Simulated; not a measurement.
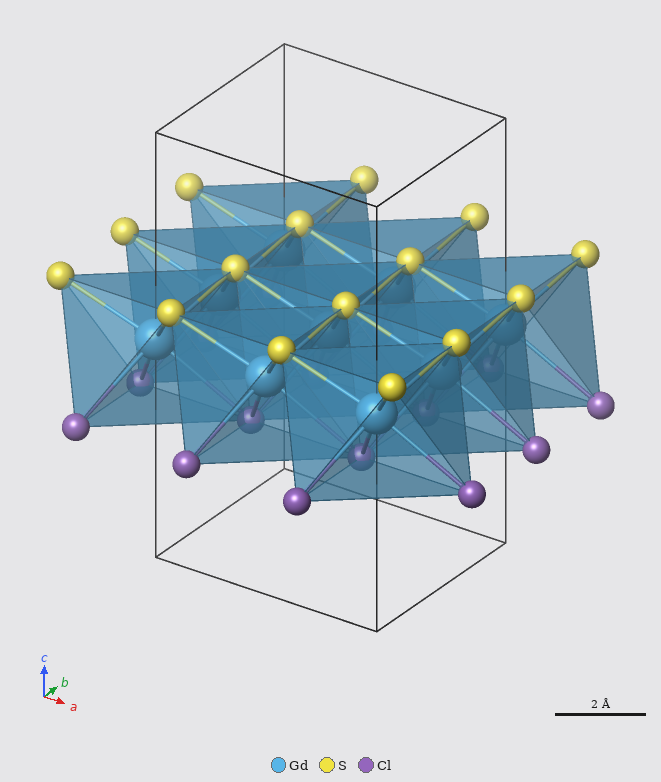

*The starting structure (polyhedral view of the 2 × 2 repeat of the cell, with the vacuum cut short, seen slightly off an axis; polyhedra are completed across the faces of the cell).*

**Geometry relaxation, with input and output: GdSCl (part 1 of 2)**

The run: geometry relaxation of GdSCl (slab, 3 atoms in the cell). Method and program: DFT, PBE, dispersion d3bj, plane waves, PAW, spin-polarised.

Figures and captions count atoms from 1; the log counts them from 0 in places.

### What the program printed
```
Warning: output.stress: scf.convergence.dr2_threshold = 1e-7 eV (the SCF's general default) is looser than the 3e-10 eV advised for a printed stress (1e-10 eV for each atom of the cell: 3). What an SCF threshold leaves in a stress goes as its square root, and in the free energy as the threshold itself, and one threshold admits the most on a small cell: of the crystals measured, under no hybrid functional and no lock of the moments, on runs that ended without the residual-converged pass, on stresses that held no estimate of that error, the worst erred by over 100 MPa in a component at 1e-7 eV an atom and by under 5 at 1e-10. Every solve of this run answers to scf.convergence.dr2_threshold, and the tensor of one is reported: a single SCF on the reported geometry and on this run's grids (its basis.xc_grid and basis.ecutrho_ratio typed), with scf.convergence.dr2_threshold at 3e-10 eV or tighter, prints it and tightens no other solve. Else set scf.convergence.dr2_threshold to 3e-10 eV or tighter. The threshold is an SCF's pass mark: one that does not reach it within its budget of iterations ends unconverged, or closes short of it on a stop that the run arms, and scf.convergence.dr2_threshold's page says what that costs each kind of run
Engine: dft, aarch64-unknown-linux-gnu
Pseudopotentials: kind: paw
Pseudopotential: Gd, paw, valence charge 18, recommended cutoff 420 eV (normal), Gd.paw
Pseudopotential: S, paw, valence charge 6, recommended cutoff 420 eV (normal), S.paw
Pseudopotential: Cl, paw, valence charge 7, recommended cutoff 420 eV (normal), Cl.paw
Functional definition: PBE
  parameter kappa = 0.804
  parameter beta = 0.06672455060314922
  exchange = pbe_x(kappa = kappa, mu = beta*pi^2/3)
  correlation = pbe_c(beta = beta)
Crystal: 3 atoms, lattice volume = 436.653 Å³
Basis set: ecut = 420 eV, 8615 PW (Γ), exchange–correlation on 54×54×432 points (8 copies of the dense FFT grid, shifted against one another)
Bands: 24, of which v1, the nominal top of the filled ones, is band 16 counted from 1 (15 counted from 0)
Symmetry: 6 space group operations
Space group: P3m1 (ITA 156), of the structure as read, at distance tolerance 7.6e-5 Å
Magnetic group: BNS 156.49 (UNI 1279), of the structure as read, at distance tolerance 7.6e-5 Å
k-points: 12 of 81 (time reversal used)
Non-local potential: Gd, projectors of the file, l = 0: 3, l = 1: 2, l = 2: 2, l = 3: 3
Non-local potential: S, projectors of the file, l = 0: 2, l = 1: 2, l = 2: 2
Non-local potential: Cl, projectors of the file, l = 0: 2, l = 1: 2, l = 2: 2
PAW form: soft (Blöchl's): semilocal exchange-correlation on the pseudo side does not see the compensation charge
PAW one-centre angular grid: Gd, 590 points (default); XC on 64 Gauss nodes
PAW one-centre angular grid: S, 110 points (default); XC on 64 Gauss nodes
PAW one-centre angular grid: Cl, 110 points (default); XC on 64 Gauss nodes
Initial density: superposition of atomic densities (neutral atoms: chi_scale 0, normalization atom)
Starting moments: Σ|m| = 7.57 μB on 1 of 3 sites
Initial wavefunctions: pseudopotential atomic-orbital guess
Functional: x = pbe(κ = 0.804, μ = 0.2195149727645171), c = pbe(β = 0.06672455060314922)
SCF iter   1: F=—  HF=-11318.837809 eV  |F-HF|=—  |Δ(HF+E_count)|=         —  Δρ=7.68e-2 (↑6.09e-2 ↓7.68e-2)  dr2=4.47e0  dr2_m=1.86e1  M=7.000 μB ∫|m|=7.316 μB  β_m=1.00  ethr=3.10e-3  ⟨swp⟩=13.8  Hψ=4514  notcnv=0
preconditioner: auto → none  [insulator: Δε(μ)=2.872 eV  Ē_g=9.793 eV  σ=0.020 eV  W_gap=1.00  n_scr=16 (ndim 8)  ℏωp=9.1 eV  f_vac=0.784  D(μ)=0.00/eV (n_scr^D=0)  ε∞_Penn≈1.9]
SCF iter   2: F=—  HF=-11314.901218 eV  |F-HF|=—  |Δ(HF+E_count)|=    3.94e0  Δρ=6.61e-3 (↑6.61e-3 ↓5.86e-3)  dr2=1.33e0  dr2_m=4.12e-2  M=7.000 μB ∫|m|=7.007 μB  β_m=0.30  ethr=3.10e-3  ⟨swp⟩=4.9  Hψ=1655  notcnv=0  defer=47
SCF iter   3: F=—  HF=-11317.984536 eV  |F-HF|=—  |Δ(HF+E_count)|=    3.08e0  Δρ=7.80e-3 (↑3.72e-3 ↓7.80e-3)  dr2=6.25e-1  dr2_m=6.96e-2  M=7.000 μB ∫|m|=7.090 μB  β_m=1.00  ethr=3.10e-3  ⟨swp⟩=4.2  Hψ=1628  notcnv=0  defer=50
SCF iter   4: F=—  HF=-11319.101851 eV  |F-HF|=—  |Δ(HF+E_count)|=    1.12e0  Δρ=2.36e-3 (↑2.36e-3 ↓1.84e-3)  dr2=5.19e-2  dr2_m=1.46e-3  M=7.000 μB ∫|m|=7.030 μB  β_m=0.30  ethr=2.02e-3  ⟨swp⟩=3.4  Hψ=1184  notcnv=0  defer=50
SCF iter   5: F=—  HF=-11319.909984 eV  |F-HF|=—  |Δ(HF+E_count)|=   8.08e-1  Δρ=1.11e-3 (↑7.48e-4 ↓1.11e-3)  dr2=9.88e-3  dr2_m=8.79e-4  M=7.000 μB ∫|m|=7.029 μB  β_m=0.30  ethr=1.68e-4  ⟨swp⟩=4.4  Hψ=1508  notcnv=0  defer=50
SCF iter   6: F=—  HF=-11320.283891 eV  |F-HF|=—  |Δ(HF+E_count)|=   3.74e-1  Δρ=4.69e-4 (↑3.31e-4 ↓4.69e-4)  dr2=4.13e-4  dr2_m=5.05e-4  M=7.000 μB ∫|m|=7.034 μB  β_m=1.00  ethr=3.19e-5  ⟨swp⟩=3.4  Hψ=1378  notcnv=0  defer=50
SCF iter   7: F=—  HF=-11320.465274 eV  |F-HF|=—  |Δ(HF+E_count)|=   1.81e-1  Δρ=1.44e-4 (↑1.44e-4 ↓1.27e-4)  dr2=1.29e-4  dr2_m=3.34e-5  M=7.000 μB ∫|m|=7.033 μB  β_m=1.00  ethr=1.33e-6  ⟨swp⟩=3.5  Hψ=1525  notcnv=0  defer=50
SCF iter   8: F=—  HF=-11320.553978 eV  |F-HF|=—  |Δ(HF+E_count)|=   8.87e-2  Δρ=1.28e-4 (↑1.28e-4 ↓7.46e-5)  dr2=1.14e-4  dr2_m=2.02e-5  M=7.000 μB ∫|m|=7.035 μB  β_m=0.30  ethr=4.17e-7  ⟨swp⟩=2.9  Hψ=1249  notcnv=0  defer=50
Mixer restart at iter 8: flushing history
spin-set hold released at iteration 8 (settled: charge residual and site-moment steps within their bounds): the magnetisation degrees of freedom join the quasi-Newton model from the next iteration; the mixer history was flushed
SCF iter   9: F=—  HF=-11320.597701 eV  |F-HF|=—  |Δ(HF+E_count)|=   4.37e-2  Δρ=1.05e-4 (↑1.05e-4 ↓9.34e-5)  dr2=1.27e-5  dr2_m=3.56e-5  M=7.000 μB ∫|m|=7.035 μB  β_m=0.65  ethr=3.67e-7  ⟨swp⟩=2.5  Hψ=1149  notcnv=0  defer=50
SCF iter  10: F=—  HF=-11320.642595 eV  |F-HF|=—  |Δ(HF+E_count)|=   4.49e-2  Δρ=3.24e-4 (↑3.09e-4 ↓3.24e-4)  dr2=3.46e-3  dr2_m=1.93e-5  M=7.000 μB ∫|m|=7.041 μB  β_m=0.50  ethr=4.08e-8  ⟨swp⟩=5.0  Hψ=1960  notcnv=0  defer=50
SCF iter  11: F=—  HF=-11320.641899 eV  |F-HF|=—  |Δ(HF+E_count)|=   6.96e-4  Δρ=1.05e-4 (↑1.05e-4 ↓1.04e-4)  dr2=5.84e-4  dr2_m=2.14e-5  M=7.000 μB ∫|m|=7.037 μB  β_m=0.46  ethr=4.08e-8  ⟨swp⟩=5.3  Hψ=1977  notcnv=0  defer=50
SCF iter  12: F=—  HF=-11320.641815 eV  |F-HF|=—  |Δ(HF+E_count)|=   8.37e-5  Δρ=5.78e-5 (↑3.28e-5 ↓5.78e-5)  dr2=4.71e-5  dr2_m=5.25e-6  M=7.000 μB ∫|m|=7.037 μB  β_m=0.42  ethr=4.08e-8  ⟨swp⟩=4.2  Hψ=1532  notcnv=0  defer=50
SCF iter  13: F=—  HF=-11320.641802 eV  |F-HF|=—  |Δ(HF+E_count)|=   1.32e-5  Δρ=3.04e-5 (↑3.04e-5 ↓2.18e-5)  dr2=3.95e-6  dr2_m=2.24e-6  M=7.000 μB ∫|m|=7.038 μB  β_m=0.53  ethr=4.08e-8  ⟨swp⟩=2.9  Hψ=1135  notcnv=0  defer=50
SCF iter  14: F=-11320.641802 eV  HF=-11320.641803 eV  |F-HF|=1.09e-6  |Δ(HF+E_count)|=   1.22e-6  Δρ=1.21e-5 (↑1.21e-5 ↓7.67e-6)  dr2=1.50e-6  dr2_m=2.50e-7  M=7.000 μB ∫|m|=7.038 μB  ethr=8.06e-9  ⟨swp⟩=19.6  Hψ=4256  notcnv=0
SCF 1 converged in 14 iterations: F = -11320.641802 eV  dr2 = 1.50e-6
  greatest PAW one-centre occupation: 0.999 electrons in one spin orbital (limit 2), on the Gd atom at site 0 (counted from 0), in its partial waves of l = 0
relax step   1: F+E_penalty+E_count = -11320.64180226 eV  Δ(F+E_penalty+E_count) = +0.000e0 eV  max|allowed force component| = 4.004e-1 eV/Å  Δτ_max = 0.0000 Å  (14 SCF iters, dr2 threshold 2.50e-6 eV, accepted)
Initial density: handed on by an earlier stage of this run
Starting moments: Σ|m| = 7.57 μB on 1 of 3 sites; this step starts from the density that it was given
Initial wavefunctions: those handed on with the density
iter 1 solved again at ethr=2.88e-4 eV; its pass at ethr=3.10e-3 eV (dr2=8.93e-2 eV) is discarded
SCF iter   1: F=—  HF=-11320.633076 eV  |F-HF|=—  |Δ(HF+E_count)|=         —  Δρ=4.18e-3 (↑3.52e-3 ↓4.18e-3)  dr2=8.75e-2  dr2_m=5.53e-2  M=7.000 μB ∫|m|=7.049 μB  β_m=0.30  ethr=2.88e-4  ⟨swp⟩=2.5  Hψ=2444  notcnv=0  defer=46
preconditioner: auto → none  [insulator: Δε(μ)=2.401 eV  Ē_g=11.418 eV  σ=0.020 eV  W_gap=1.00  n_scr=16 (ndim 8)  ℏωp=9.6 eV  f_vac=0.791  D(μ)=0.00/eV (n_scr^D=0)  ε∞_Penn≈1.7]
SCF iter   2: F=—  HF=-11320.629839 eV  |F-HF|=—  |Δ(HF+E_count)|=   3.24e-3  Δρ=3.02e-3 (↑2.72e-3 ↓3.02e-3)  dr2=3.51e-2  dr2_m=3.06e-2  M=7.000 μB ∫|m|=7.039 μB  β_m=0.30  ethr=2.82e-4  ⟨swp⟩=4.8  Hψ=1258  notcnv=0  defer=46
SCF iter   3: F=—  HF=-11320.630424 eV  |F-HF|=—  |Δ(HF+E_count)|=   5.85e-4  Δρ=2.22e-3 (↑1.92e-3 ↓2.22e-3)  dr2=1.27e-2  dr2_m=1.66e-2  M=7.000 μB ∫|m|=7.048 μB  β_m=0.35  ethr=1.13e-4  ⟨swp⟩=4.6  Hψ=1429  notcnv=0  defer=46
SCF iter   4: F=—  HF=-11320.634056 eV  |F-HF|=—  |Δ(HF+E_count)|=   3.63e-3  Δρ=7.85e-4 (↑7.83e-4 ↓7.85e-4)  dr2=1.38e-3  dr2_m=2.38e-3  M=7.000 μB ∫|m|=7.048 μB  β_m=0.35  ethr=4.11e-5  ⟨swp⟩=3.8  Hψ=1313  notcnv=0  defer=46
SCF iter   5: F=—  HF=-11320.634825 eV  |F-HF|=—  |Δ(HF+E_count)|=   7.69e-4  Δρ=1.19e-4 (↑1.19e-4 ↓1.05e-4)  dr2=1.14e-4  dr2_m=3.80e-5  M=7.000 μB ∫|m|=7.047 μB  β_m=0.35  ethr=4.44e-6  ⟨swp⟩=3.0  Hψ=1358  notcnv=0  defer=46
SCF iter   6: F=—  HF=-11320.634810 eV  |F-HF|=—  |Δ(HF+E_count)|=   1.49e-5  Δρ=4.53e-5 (↑4.53e-5 ↓4.03e-5)  dr2=1.35e-5  dr2_m=3.29e-6  M=7.000 μB ∫|m|=7.048 μB  β_m=0.50  ethr=3.69e-7  ⟨swp⟩=3.3  Hψ=1241  notcnv=0  defer=46
SCF iter   7: F=-11320.634802 eV  HF=-11320.634803 eV  |F-HF|=7.87e-7  |Δ(HF+E_count)|=   7.65e-6  Δρ=1.27e-5 (↑1.27e-5 ↓1.04e-5)  dr2=6.85e-7  dr2_m=3.47e-7  M=7.000 μB ∫|m|=7.048 μB  ethr=3.23e-8  ⟨swp⟩=18.6  Hψ=4048  notcnv=0
SCF 2 converged in 7 iterations: F = -11320.634802 eV  dr2 = 6.85e-7
relax step   2: F+E_penalty+E_count = -11320.63480178 eV  Δ(F+E_penalty+E_count) = +7.000e-3 eV  max|allowed force component| = 5.222e-1 eV/Å  Δτ_max = 0.1029 Å  (7 SCF iters, dr2 threshold 1.00e-5 eV, rejected (line search))
SCF iter   1: F=—  HF=-11320.648673 eV  |F-HF|=—  |Δ(HF+E_count)|=         —  Δρ=3.19e-3 (↑2.68e-3 ↓3.19e-3)  dr2=2.67e-2  dr2_m=3.33e-2  M=7.000 μB ∫|m|=7.041 μB  β_m=0.30  ethr=8.75e-4  ⟨swp⟩=3.8  Hψ=1303  notcnv=0  defer=47
preconditioner: auto → none  [insulator: Δε(μ)=2.385 eV  Ē_g=11.432 eV  σ=0.020 eV  W_gap=1.00  n_scr=16 (ndim 8)  ℏωp=9.6 eV  f_vac=0.794  D(μ)=0.00/eV (n_scr^D=0)  ε∞_Penn≈1.7]
SCF iter   2: F=—  HF=-11320.650823 eV  |F-HF|=—  |Δ(HF+E_count)|=   2.15e-3  Δρ=2.32e-3 (↑2.08e-3 ↓2.32e-3)  dr2=9.43e-3  dr2_m=1.86e-2  M=7.000 μB ∫|m|=7.046 μB  β_m=0.35  ethr=8.62e-5  ⟨swp⟩=4.6  Hψ=1488  notcnv=0  defer=47
SCF iter   3: F=—  HF=-11320.653629 eV  |F-HF|=—  |Δ(HF+E_count)|=   2.81e-3  Δρ=1.58e-3 (↑1.37e-3 ↓1.58e-3)  dr2=7.50e-3  dr2_m=8.34e-3  M=7.000 μB ∫|m|=7.042 μB  β_m=0.40  ethr=3.04e-5  ⟨swp⟩=4.6  Hψ=1484  notcnv=0  defer=47
SCF iter   4: F=—  HF=-11320.655607 eV  |F-HF|=—  |Δ(HF+E_count)|=   1.98e-3  Δρ=3.44e-4 (↑3.44e-4 ↓3.20e-4)  dr2=8.12e-4  dr2_m=4.08e-4  M=7.000 μB ∫|m|=7.043 μB  β_m=0.38  ethr=2.42e-5  ⟨swp⟩=3.4  Hψ=1265  notcnv=0  defer=47
SCF iter   5: F=—  HF=-11320.655613 eV  |F-HF|=—  |Δ(HF+E_count)|=   6.81e-6  Δρ=5.31e-5 (↑5.31e-5 ↓5.09e-5)  dr2=5.23e-5  dr2_m=5.39e-6  M=7.000 μB ∫|m|=7.043 μB  β_m=0.37  ethr=2.62e-6  ⟨swp⟩=3.2  Hψ=1418  notcnv=0  defer=47
SCF iter   6: F=—  HF=-11320.655701 eV  |F-HF|=—  |Δ(HF+E_count)|=   8.71e-5  Δρ=2.63e-5 (↑2.63e-5 ↓2.24e-5)  dr2=3.28e-6  dr2_m=1.19e-6  M=7.000 μB ∫|m|=7.042 μB  β_m=0.53  ethr=1.69e-7  ⟨swp⟩=3.5  Hψ=1198  notcnv=0  defer=47
SCF iter   7: F=—  HF=-11320.655698 eV  |F-HF|=—  |Δ(HF+E_count)|=   2.65e-6  Δρ=5.69e-6 (↑5.62e-6 ↓5.69e-6)  dr2=3.50e-7  dr2_m=6.98e-8  M=7.000 μB ∫|m|=7.042 μB  β_m=0.52  ethr=1.06e-8  ⟨swp⟩=3.2  Hψ=1059  notcnv=0  defer=47
SCF iter   8: F=-11320.655698 eV  HF=-11320.655698 eV  |F-HF|=8.99e-9  |Δ(HF+E_count)|=   1.91e-7  Δρ=1.62e-6 (↑1.62e-6 ↓1.39e-6)  dr2=1.83e-8  dr2_m=6.28e-9  M=7.000 μB ∫|m|=7.042 μB  ethr=3.23e-10  ⟨swp⟩=19.0  Hψ=4050  notcnv=0
SCF 3 converged in 8 iterations: F = -11320.655698 eV  dr2 = 1.83e-8
relax step   3: F+E_penalty+E_count = -11320.65569771 eV  Δ(F+E_penalty+E_count) = -1.390e-2 eV  max|allowed force component| = 3.271e-2 eV/Å  Δτ_max = 0.0443 Å  (8 SCF iters, accepted)
```

The run behind this (3 atoms in its input) needed 33 s of wall time on 4 threads of Arm Neoverse V1, with a peak memory of 0.83 GiB. The command was `dft run input.yaml --threads 4 --pin off --max-ram 10240MiB --backend cpu --events-out ev --progress --plain --runs-dir out`. The host was shared, and the program was a development build.
